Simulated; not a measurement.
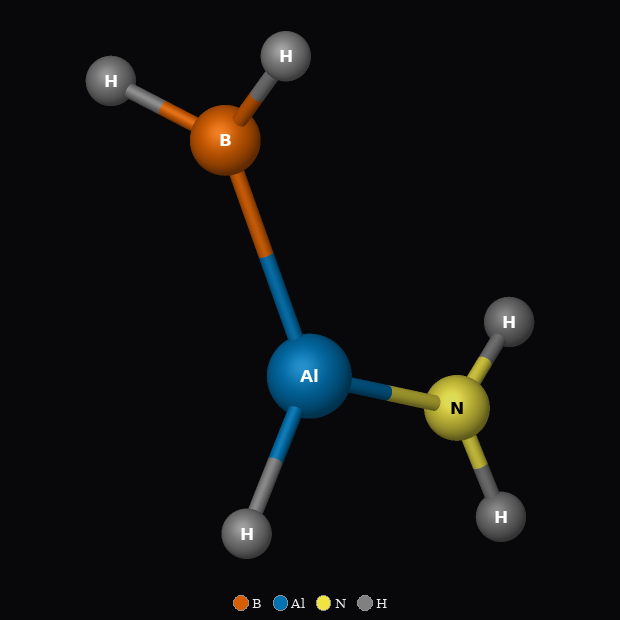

The computed structure is the end point of a PBE0-D4/def2-TZVP optimisation. No frequency run is at hand to confirm it as a minimum. Level of theory: RKS PBE0-D4/def2-TZVP.

**Give the dispersion correction at this level.**

−8.6 kJ/mol.

**Give the dipole moment at this level.**

1.18 D.

Cost: the PBE0-D4/def2-TZVP relaxation behind this (8 atoms in its input) took 48 s of wall time on 2 threads of Intel Xeon Platinum 8259CL. The host was shared, and the program was a development build.
